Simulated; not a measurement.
## The stack of blue phosphorene under Hf2CO2 MXene, shifted by two thirds of the diagonal between two gates

How does the stack of blue phosphorene under Hf2CO2 MXene, shifted by two thirds of the diagonal take up charge from its gate?

Method: plane-wave DFT, PBE-D3(BJ), built-in PAW.

### 1. The starting structure

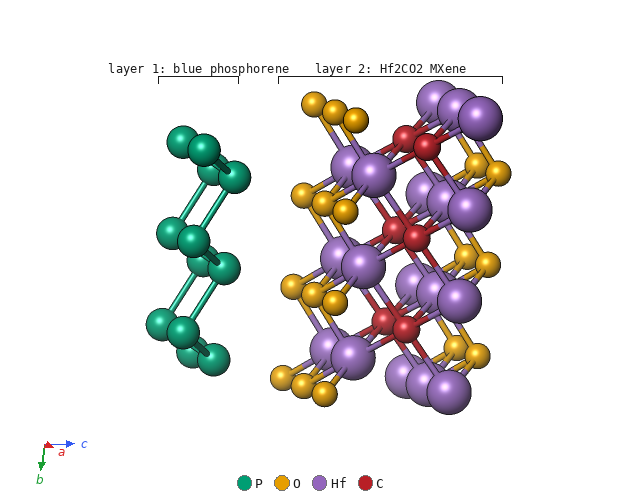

The starting structure, seen from the side, with the c axis across the page (phosphorus teal, oxygen orange, hafnium purple, carbon red). 2×3×1 cells are drawn. Bonds to atoms that aren't drawn are left out. Some periodic images of atoms are drawn too.

The cell holds 7 atoms: 2 P, 2 O, 2 Hf and 1 C. Cell: a = 3.284 Å, b = 3.284 Å, c = 49.443 Å, α = 90.0°, β = 90.0°, γ = 120.0°. Regions: layer 1: blue phosphorene, 2 atoms (2 P); layer 2: Hf2CO2 MXene, 5 atoms (2 O, 2 Hf and 1 C). Vacuum lies along c.

### 2. Relaxing the slab

The starting cell is a guess, so the in-plane lattice and the atoms are relaxed first, with the slab cut off from its images along the normal.

input.yaml reads:

```yaml
crystal:
  lattice:
    - [3.2845, 0.0, 0.0]
    - [-1.64225, 2.8444604387, 0.0]
    - [0.0, 0.0, 49.4429467946]
  atoms:
    - { symbol: P, position: [0.6666666667, 0.3333333333, 0.4065291675] }
    - { symbol: P, position: [0.3333333333, 0.6666666667, 0.4316085788] }
    - { symbol: O, position: [0.0, 0.0, 0.4932958406] }
    - { symbol: Hf, position: [0.3333333333, 0.6666666667, 0.5171358764] }
    - { symbol: C, position: [0.6666666667, 0.3333333333, 0.5433833365] }
    - { symbol: Hf, position: [0.0, 0.0, 0.5696307967] }
    - { symbol: O, position: [0.3333333333, 0.6666666667, 0.5934708325] }
  periodic: [true, true, false]
kpoints:
  mp_grid: { grid: [12, 12, 1] }
hamiltonian:
  xc: pbe
  dispersion: d3bj
scf:
  occupations: { method: fermi_dirac, width: 0.05 }
  convergence: { dr2_threshold: 1.0e-09 }
relax:
  f_tol: 0.004
  max_steps: 90
  cell: {}
output:
  write_potential: true
  write_density: true
  volumetric_format: npy
```

The run is started by

```bash
$ dft run input.yaml --threads 4 --pin off --max-ram 12288MiB --backend cpu --events-out ev --progress --plain --runs-dir out
```

Numbers of over 12 decimals in the logs are rounded to 6 here.

Log:

```text
Warning: relax.cell: scf.convergence.dr2_threshold = 1e-9 eV is looser than the 1.89040510664e-10 eV advised for a relaxation that steers and ends on the stress (1e-10 eV for each atom of the cell: 7, times the square of relax.cell.stress_2d_tol = 0.05 N/m over 19.2 Å (the atoms' height at the walk's start and 5 Å past either face), 2.598e-2 GPa, over a crystal's default 0.05). What an SCF threshold leaves in a stress goes as its square root, and in the free energy as the threshold itself, and one threshold admits the most on a small cell: [figures from the program's tests cut] Set scf.convergence.dr2_threshold to 1.89040510664e-10 eV or tighter. [rest of the remark cut]
Engine: dft, aarch64-unknown-linux-gnu
Pseudopotentials: kind: paw
Pseudopotential: P, paw, valence charge 5, recommended cutoff 420 eV (normal), P.paw
Pseudopotential: O, paw, valence charge 6, recommended cutoff 420 eV (normal), O.paw
Pseudopotential: Hf, paw, valence charge 26, recommended cutoff 420 eV (normal), Hf.paw
Pseudopotential: C, paw, valence charge 4, recommended cutoff 420 eV (normal), C.paw
Functional definition: PBE
  parameter kappa = 0.804
  parameter beta = 0.066725
  exchange = pbe_x(kappa = kappa, mu = beta*pi^2/3)
  correlation = pbe_c(beta = beta)
Crystal: 7 atoms, lattice volume = 461.927 Å³
Basis set: ecut = 420 eV, 9153 PW (Γ), exchange–correlation on 48×48×720 points (8 copies of the dense FFT grid, shifted against one another)
Bands: 47, of which v1, the nominal top of the filled ones, is band 39 counted from 1 (38 counted from 0)
Symmetry: 6 space group operations
Space group: P3m1 (ITA 156), of the structure as read, at distance tolerance 7.7e-5 Å
k-points: 19 of 144 (time reversal used)
Non-local potential: P, projectors of the file, l = 0: 2, l = 1: 2, l = 2: 2
Non-local potential: O, projectors of the file, l = 0: 2, l = 1: 2, l = 2: 1
Non-local potential: Hf, projectors of the file, l = 0: 3, l = 1: 2, l = 2: 2, l = 3: 3
Non-local potential: C, projectors of the file, l = 0: 2, l = 1: 2, l = 2: 1
PAW form: soft (Blöchl's): semilocal exchange-correlation on the pseudo side does not see the compensation charge
PAW one-centre angular grid: P, 110 points (default); XC on 64 Gauss nodes
PAW one-centre angular grid: O, 110 points (default); XC on 64 Gauss nodes
PAW one-centre angular grid: Hf, 590 points (default); XC on 64 Gauss nodes
PAW one-centre angular grid: C, 110 points (default); XC on 64 Gauss nodes
Initial density: superposition of atomic densities (neutral atoms: chi_scale 0, normalization atom), corrected by the library's trained network
Initial wavefunctions: pseudopotential atomic-orbital guess
Functional: x = pbe(κ = 0.804, μ = 0.219515), c = pbe(β = 0.066725)
SCF iter   1: F=—  HF=-34346.917972 eV  |F-HF|=—  |Δ(HF+E_count)|=         —  Δρ=2.59e-3  dr2=4.16e-1  ethr=1.77e-3  ⟨swp⟩=14.3  Hψ=6351  notcnv=0  defer=5
preconditioner: auto → Resta (q_TF=auto, 2.028 Å⁻¹)  ε∞=2.3  [insulator: Δε(μ)=0.808 eV  Ē_g=12.015 eV  σ=0.050 eV  W_gap=1.00  n_scr=30 (ndim 8)  ℏωp=13.6 eV  f_vac=0.748  D(μ)=0.00/eV (n_scr^D=0)  ε∞_Penn≈2.3  vacuum switching on, ρ_ref=1.0e-2 e/Å³]
SCF iter   2: F=—  HF=-34347.051033 eV  |F-HF|=—  |Δ(HF+E_count)|=   1.33e-1  Δρ=8.01e-3  dr2=1.04e1  ethr=5.33e-4  ⟨swp⟩=4.8  Hψ=1705  notcnv=0  defer=41  recentre
preconditioner: auto → LDOS  [metal: Δε(μ)=0.018 eV  Ē_g=12.308 eV  σ=0.050 eV  W_gap=0.09  n_scr=30 (ndim 8)  ℏωp=13.6 eV  f_vac=0.748  D(μ)=4.39/eV (n_scr^D=20)  β→1.0]
SCF iter   3: F=—  HF=-34346.904692 eV  |F-HF|=—  |Δ(HF+E_count)|=   1.46e-1  Δρ=1.84e-3  dr2=3.05e-1  ethr=5.33e-4  ⟨swp⟩=4.3  Hψ=1494  notcnv=0  defer=36
SCF iter   4: F=—  HF=-34346.882873 eV  |F-HF|=—  |Δ(HF+E_count)|=   2.18e-2  Δρ=1.44e-3  dr2=2.00e-1  ethr=3.91e-4  ⟨swp⟩=2.1  Hψ=1130  notcnv=0  defer=40
SCF iter   5: F=—  HF=-34346.860094 eV  |F-HF|=—  |Δ(HF+E_count)|=   2.28e-2  Δρ=6.64e-4  dr2=5.04e-2  ethr=2.56e-4  ⟨swp⟩=3.9  Hψ=1212  notcnv=0  defer=42
SCF iter   6: F=—  HF=-34346.899653 eV  |F-HF|=—  |Δ(HF+E_count)|=   3.96e-2  Δρ=2.82e-3  dr2=1.71e0  ethr=6.46e-5  ⟨swp⟩=3.8  Hψ=1864  notcnv=0  defer=45  recentre
SCF iter   7: F=—  HF=-34346.856887 eV  |F-HF|=—  |Δ(HF+E_count)|=   4.28e-2  Δρ=2.78e-4  dr2=1.47e-3  ethr=6.46e-5  ⟨swp⟩=3.1  Hψ=1352  notcnv=0  defer=45
SCF iter   8: F=—  HF=-34346.859650 eV  |F-HF|=—  |Δ(HF+E_count)|=   2.76e-3  Δρ=6.55e-4  dr2=3.76e-2  ethr=1.89e-6  ⟨swp⟩=3.3  Hψ=2188  notcnv=0  defer=40
SCF iter   9: F=—  HF=-34346.857728 eV  |F-HF|=—  |Δ(HF+E_count)|=   1.92e-3  Δρ=2.80e-4  dr2=1.38e-2  ethr=1.89e-6  ⟨swp⟩=2.9  Hψ=1911  notcnv=0  defer=40
SCF iter  10: F=—  HF=-34346.857148 eV  |F-HF|=—  |Δ(HF+E_count)|=   5.80e-4  Δρ=1.42e-4  dr2=3.45e-3  ethr=1.89e-6  ⟨swp⟩=2.3  Hψ=1174  notcnv=0  defer=42
SCF iter  11: F=—  HF=-34346.856993 eV  |F-HF|=—  |Δ(HF+E_count)|=   1.55e-4  Δρ=3.09e-5  dr2=1.36e-4  ethr=1.89e-6  ⟨swp⟩=1.8  Hψ=983  notcnv=0  defer=42
SCF iter  12: F=—  HF=-34346.857001 eV  |F-HF|=—  |Δ(HF+E_count)|=   7.62e-6  Δρ=3.45e-5  dr2=8.85e-6  ethr=1.74e-7  ⟨swp⟩=2.8  Hψ=1618  notcnv=0  defer=42
SCF iter  13: F=—  HF=-34346.857045 eV  |F-HF|=—  |Δ(HF+E_count)|=   4.38e-5  Δρ=1.64e-5  dr2=3.26e-5  ethr=1.13e-8  ⟨swp⟩=3.7  Hψ=2057  notcnv=0  defer=42
SCF iter  14: F=—  HF=-34346.857046 eV  |F-HF|=—  |Δ(HF+E_count)|=   9.04e-7  Δρ=3.85e-5  dr2=2.33e-5  ethr=1.13e-8  ⟨swp⟩=2.9  Hψ=1779  notcnv=0  defer=42
SCF iter  15: F=—  HF=-34346.857044 eV  |F-HF|=—  |Δ(HF+E_count)|=   1.65e-6  Δρ=4.48e-6  dr2=2.19e-6  ethr=1.13e-8  ⟨swp⟩=2.9  Hψ=2053  notcnv=0  defer=42
SCF iter  16: F=—  HF=-34346.856897 eV  |F-HF|=—  |Δ(HF+E_count)|=   1.48e-4  Δρ=1.74e-6  dr2=7.79e-8  ethr=2.81e-9  ⟨swp⟩=1.7  Hψ=1144  notcnv=0  defer=41
SCF iter  17: F=—  HF=-34346.856897 eV  |F-HF|=—  |Δ(HF+E_count)|=   1.83e-8  Δρ=1.42e-6  dr2=2.97e-8  ethr=9.98e-11  ⟨swp⟩=3.2  Hψ=2111  notcnv=0  defer=41
SCF iter  18: F=—  HF=-34346.856897 eV  |F-HF|=—  |Δ(HF+E_count)|=   2.79e-9  Δρ=9.43e-7  dr2=1.88e-8  ethr=3.81e-11  ⟨swp⟩=1.8  Hψ=1090  notcnv=0  defer=41
SCF iter  19: F=—  HF=-34346.856897 eV  |F-HF|=—  |Δ(HF+E_count)|=  9.46e-10  Δρ=2.50e-7  dr2=1.08e-9  ethr=1.28e-12  ⟨swp⟩=12.0  Hψ=9287  notcnv=0
SCF iter  20: F=-34346.856897 eV  HF=-34346.856897 eV  |F-HF|=6.55e-11  |Δ(HF+E_count)|=  7.28e-11  Δρ=7.69e-8  dr2=2.88e-11  ethr=1.28e-12  ⟨swp⟩=10.9  Hψ=6887  notcnv=0
SCF 1 converged in 20 iterations: F = -34346.856897 eV  dr2 = 2.88e-11
  greatest PAW one-centre occupation: 0.999 electrons in one spin orbital (limit 2), on the Hf atom at site 5 (counted from 0), in its partial waves of l = 0
[...]
[... from here on, the SCF cycles and remarks between the steps are left out ...]
relax step   4: F+E_penalty+E_count = -34347.77305767 eV  Δ(F+E_penalty+E_count) = -2.540e-2 eV  max|allowed force component| = 6.161e-1 eV/Å  Δτ_max = 0.1910 Å  P = +0.027 N/m  Ω = 452.523 Å³  energy of the carried Pulay correction = +4.526e-3 eV  fix = [c, alpha, beta]  reactions: c +0.000 N/m  (14 SCF iters, accepted)
relax step   5: F+E_penalty+E_count = -34347.80219390 eV  Δ(F+E_penalty+E_count) = -2.914e-2 eV  max|allowed force component| = 5.807e-2 eV/Å  Δτ_max = 0.0796 Å  P = -0.555 N/m  Ω = 456.711 Å³  energy of the carried Pulay correction = +2.499e-3 eV  fix = [c, alpha, beta]  reactions: c -0.000 N/m  (12 SCF iters, accepted)
relax step   6: F+E_penalty+E_count = -34347.80303908 eV  Δ(F+E_penalty+E_count) = -8.452e-4 eV  max|allowed force component| = 4.189e-2 eV/Å  Δτ_max = 0.0454 Å  P = -0.155 N/m  Ω = 456.373 Å³  energy of the carried Pulay correction = +2.662e-3 eV  fix = [c, alpha, beta]  reactions: c -0.000 N/m  (11 SCF iters, accepted)
relax step   7: F+E_penalty+E_count = -34347.80331972 eV  Δ(F+E_penalty+E_count) = -2.806e-4 eV  max|allowed force component| = 1.255e-2 eV/Å  Δτ_max = 0.0096 Å  P = -0.024 N/m  Ω = 456.023 Å³  energy of the carried Pulay correction = +2.831e-3 eV  fix = [c, alpha, beta]  reactions: c -0.000 N/m  (10 SCF iters, accepted)
relax step   8: F+E_penalty+E_count = -34347.80334432 eV  Δ(F+E_penalty+E_count) = -2.460e-5 eV  max|allowed force component| = 1.487e-3 eV/Å  Δτ_max = 0.0009 Å  P = +0.003 N/m  Ω = 455.983 Å³  energy of the carried Pulay correction = +2.850e-3 eV  fix = [c, alpha, beta]  reactions: c +0.000 N/m  (7 SCF iters, accepted)
relax step   9: F+E_penalty+E_count = -34347.80069994 eV  Δ(F+E_penalty+E_count) = +2.644e-3 eV  max|allowed force component| = 1.477e-3 eV/Å  Δτ_max = 0.0000 Å  P = -0.058 N/m  Ω = 455.983 Å³  fix = [c, alpha, beta]  reactions: c -0.000 N/m  stress off target by 5.76e-2 N/m on what of the cell is left free  SCF on the basis re-selected at this cell (its energy is not comparable with the rows above)  (7 SCF iters)
relax step  10: F+E_penalty+E_count = -34347.80075874 eV  Δ(F+E_penalty+E_count) = -5.880e-5 eV  max|allowed force component| = 3.996e-4 eV/Å  Δτ_max = 0.0005 Å  P = -0.001 N/m  Ω = 455.869 Å³  energy of the carried Pulay correction = +5.454e-5 eV  fix = [c, alpha, beta]  reactions: c -0.000 N/m  (7 SCF iters, accepted)
iter 1 solved again at ethr=2.79e-7 eV; its pass at ethr=3.10e-3 eV (dr2=2.18e-4 eV) is discarded
SCF iter   1: F=—  HF=-34347.800823 eV  |F-HF|=—  |Δ(HF+E_count)|=         —  Δρ=1.67e-6  dr2=1.06e-8  ethr=2.79e-7  ⟨swp⟩=6.6  Hψ=10622  notcnv=0
eigensolver tolerance schedule: the retry pair's looser diagonalisation over-reported the residual by 20594.64 of it (diagonalisation noise at an unbounded share of the residual, at the tolerance the schedule requests for it); recorded, not acted on — ethr = c·dr2/N_el stays at c = 1.0e-1
SCF iter   2: F=—  HF=-34347.800690 eV  |F-HF|=—  |Δ(HF+E_count)|=   1.34e-4  Δρ=1.11e-6  dr2=6.53e-9  ethr=1.36e-11  ⟨swp⟩=7.4  Hψ=4698  notcnv=0
SCF iter   3: F=—  HF=-34347.800690 eV  |F-HF|=—  |Δ(HF+E_count)|=   1.61e-9  Δρ=6.00e-7  dr2=1.47e-9  ethr=8.37e-12  ⟨swp⟩=3.0  Hψ=1444  notcnv=0
SCF iter   4: F=-34347.800690 eV  HF=-34347.800690 eV  |F-HF|=2.33e-10  |Δ(HF+E_count)|=  2.62e-10  Δρ=3.37e-7  dr2=5.11e-10  ethr=1.28e-12  ⟨swp⟩=20.8  Hψ=9603  notcnv=0
SCF 11 converged in 4 iterations: F = -34347.800690 eV  dr2 = 5.11e-10
relax step  11: F+E_penalty+E_count = -34347.80068982 eV  Δ(F+E_penalty+E_count) = +6.892e-5 eV  max|allowed force component| = 3.691e-4 eV/Å  Δτ_max = 0.0000 Å  P = -0.002 N/m  Ω = 455.869 Å³  fix = [c, alpha, beta]  reactions: c -0.000 N/m  stress off target by 1.56e-3 N/m on what of the cell is left free  SCF on the basis re-selected at this cell (its energy is not comparable with the rows above)  (4 SCF iters)
basis re-selected at this cell: Δ(F+E_penalty+E_count) = +6.892e-5 eV, ΔP = -0.001 N/m vs the last step (what re-selecting the basis moved, of the pressure what is left beyond the Pulay correction that the steps carried, after the strain that the cell walked since its last selection, with what the two solves' SCF thresholds leave and, on support functions, any second-order correction that the steps lacked; it is no m [...]
WARN: The output density's exchange-correlation potential varies sharply where the density is thin. Do not read a vacuum level from v_tot or v_xc, or from such a field of the output density. On a cell that repeats whose density bears no net charge and no dipole along the vacuum's axis use v_es (v_loc + v_h of the components); under efield.dipole_correction with no amplitude use v_es + v_field, which holds any externa [...]
SCF converged after 4 iterations
Free energy (F): -34347.800690 eV
Harris-Foulkes:  -34347.800690 eV  (|F-HF|=2.33e-10)
Internal energy: -34347.800685 eV  (E = F + TS)
E sigma→0 (E₀):  -34347.800688 eV
Entropy (-TS):   -0.000005 eV (-0.001 meV/atom)
Fermi energy:    -4.917691 eV
--- Per-component energies (eV) ---
  E_band       = -1576.042053
  E_kinetic    = 1422.259235
  E_local      = -587877.348170  (includes V_loc(G=0)·N_el)
  E_nonlocal   = -2295.902345
  E_hartree    = 292661.113704
  E_xc         = -918.597252
  E_vxc        = -901.659147  (∫ρ·V_xc dr)
  E_paw        = -15408.761949  (= ΣΔE_a)
  E_vpaw       = 2754.383107  (= ΣTr[D̂ρ^β])
  E_aug_tail   = 0.004912  (compensation charges beyond the density's cutoff)
  E_ewald      = 278071.055567
  E_disp       = -1.624387  (pairwise vdW)
  E_smearing   = -0.000005  (= −TS)
  E_closure    = 0.000000  (closes the sum)
  Σ components = -34347.800690   (vs F -34347.800690, Δ=0.00e0)
--- Forces (eV/Å), atoms counted from 1 ---
  atom   1  P      0.00000000    -0.00000000    -0.00021661
  atom   2  P      0.00000000     0.00000000     0.00014110
  atom   3  O      0.00000000    -0.00000000    -0.00032164
  atom   4  Hf     0.00000000    -0.00000000     0.00036923
  atom   5  C      0.00000000    -0.00000000     0.00015623
  atom   6  Hf     0.00000000     0.00000000    -0.00008040
  atom   7  O      0.00000000     0.00000000    -0.00004721
  max |Σ_I F_I| component: 7.04e-7 eV/Å
--- 2D stress c σ (N/m, compression-positive) ---
       -0.001561      -0.000000       0.000000
       -0.000000      -0.001561       0.000000
        0.000000       0.000000      -0.000000
  P = ½ c Tr σ = -0.0016 N/m
--- Band table (eV; the first three rows and the last of 19) ---
  k-point 0: bands = [... 35 lower, -6.2968, -6.1125, -5.3572, -5.3572, -3.1029, -3.1029, -2.7480, -2.2847, ... 4 higher]
  k-point 1: bands = [... 35 lower, -6.5499, -6.1330, -5.8952, -5.6136, -3.1680, -2.7830, -2.6256, -2.5228, ... 4 higher]
  k-point 2: bands = [... 35 lower, -7.0948, -6.5216, -6.0672, -6.0605, -3.5511, -3.2147, -2.2058, -2.1730, ... 4 higher]
  k-point 18: bands = [... 35 lower, -7.9192, -7.8407, -7.8269, -7.7553, -3.9556, -2.7711, -1.9525, -1.7540, ... 4 higher]
  the weakly bound empty levels are not read free of the cell's end (no_gap_told)
--- Relaxed structure (9 steps of the walk, 9 accepted, 2 SCFs on fresh bases) ---
  F+E_penalty+E_count = -34347.80068982 eV   max|allowed force component| = 3.691e-4 eV/Å   (the final SCF, on the basis selected at the relaxed cell)
  cell:  # Å, volume = 455.8688 Å³
    - [3.262890, 0.0, 0]
    - [-1.631445, 2.825746, 0]
    - [0, 0, 49.4429467946]
  atoms:
    - { symbol: P, position: [0.666667, 0.333333, 0.412484] }
    - { symbol: P, position: [0.333333, 0.666667, 0.437532] }
    - { symbol: O, position: [-3.7007434153632567e-17, -1.8503717077623177e-17, 0.494391] }
    - { symbol: Hf, position: [0.333333, 0.666667, 0.513150] }
    - { symbol: C, position: [0.666667, 0.333333, 0.540972] }
    - { symbol: Hf, position: [-3.700743415363237e-17, -1.8503717077622462e-17, 0.568782] }
    - { symbol: O, position: [0.333333, 0.666667, 0.587744] }
```

The job ended after 2.8 min (4 threads of Arm Neoverse V1, shared host; peak memory 1 GiB; 11 min of CPU time).

The steps of the relaxation:

```
step  energy less that of the first step (eV)  largest force component (eV/Å)  volume (Å³)
   1                                   0.0000                          4.4772       461.93
   2                                  -0.6045                          3.2857       456.34
   3                                  -0.8908                          0.2428       466.21
   4                                  -0.9162                          0.6161       452.52
   5                                  -0.9453                          0.0581       456.71
   6                                  -0.9461                          0.0419       456.37
   7                                  -0.9464                          0.0126       456.02
   8                                  -0.9464                          0.0015       455.98
  9*                                  -0.9438                          0.0015       455.98
  10                                  -0.9439                          0.0004       455.87
 11*                                  -0.9438                          0.0004       455.87
```

Relaxation steps marked * repeat the geometry before them on a plane-wave basis chosen anew for their cell, so energy and pressure can jump there.

The run keeps the 6 symmetry operations that it works with, so distortions that break them were not tested.

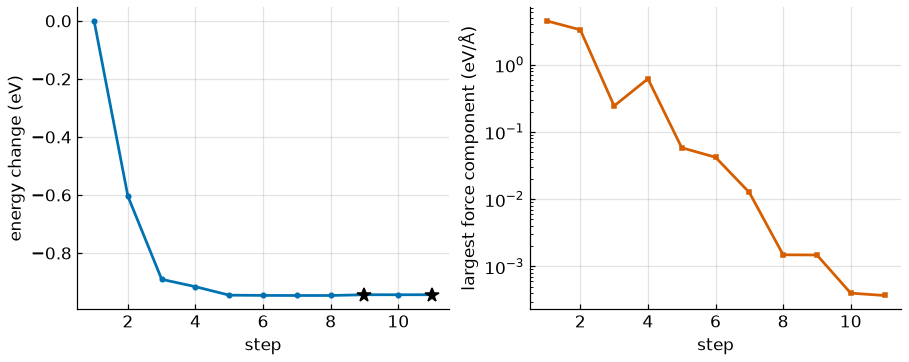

Energy and largest force along the relaxation. Stars mark steps on a basis chosen anew.

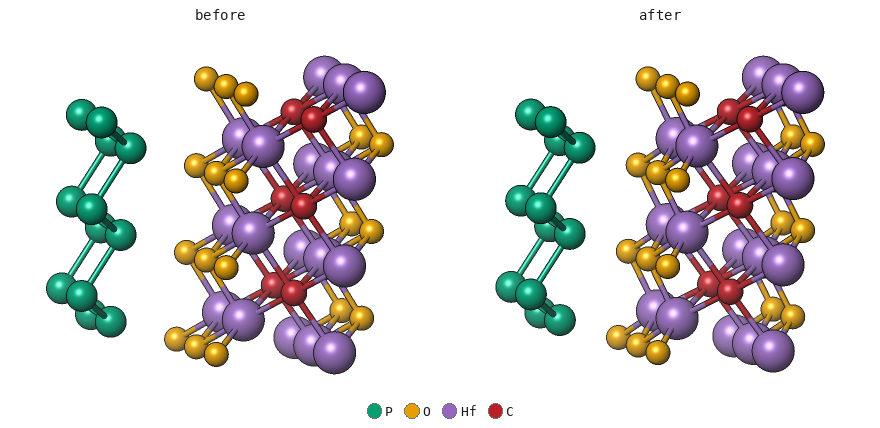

Before and after, at one scale. Bonds to atoms that aren't drawn are left out.

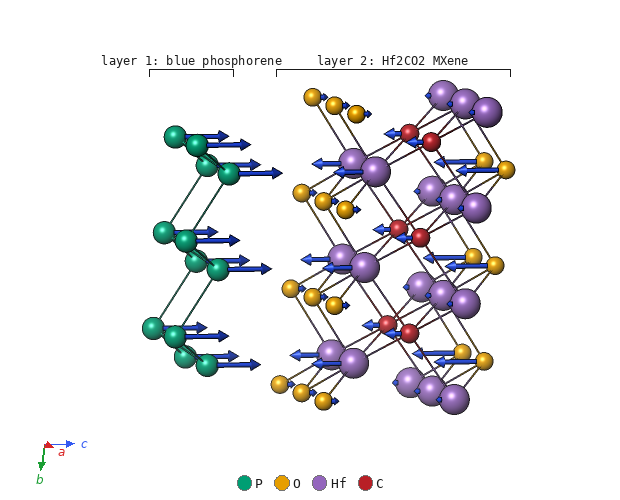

Displacements in the relaxation, exaggerated, measured against the changing cell; the longest in the cell stands for 0.29 Å. Bonds to atoms that aren't drawn are left out. 2×3×1 cells are drawn. Some periodic images of atoms are drawn too.

```
cell as run  before  after  change
      a (Å)   3.284  3.263  -0.7 %
      b (Å)   3.284  3.263  -0.7 %
```

The atoms that moved most (Å, along periodic axes as changes of fractional coordinates times the final cell, across vacuum about the mean position):

```
atom     dx     dy      dz  length
  P1  0.000  0.000   0.294   0.294
  P2  0.000  0.000   0.293   0.293
  O7  0.000  0.000  -0.283   0.283
 Hf4  0.000  0.000  -0.197   0.197
  C5  0.000  0.000  -0.119   0.119
  O3  0.000  0.000   0.054   0.054
 Hf6  0.000  0.000  -0.042   0.042
```

The lattice constant a goes from 3.284 to 3.263 Å.

[end of part 1 of 3]

[Logs are printed without paths, hosts, clocks, repeated set-up lines and the standing remarks that a program may print on its own settings, such as how far it seeks lower states.]

[Hosts, paths, dates, database ids (printed as entryN), source tags and the programs' standing remarks are cut or masked in the printed files.]

[Maps of the electrostatic potential energy from the program leave out the sawtooth potential of an applied field or a dipole correction, so their vacuum need not be flat; planar profiles and work functions include it.]
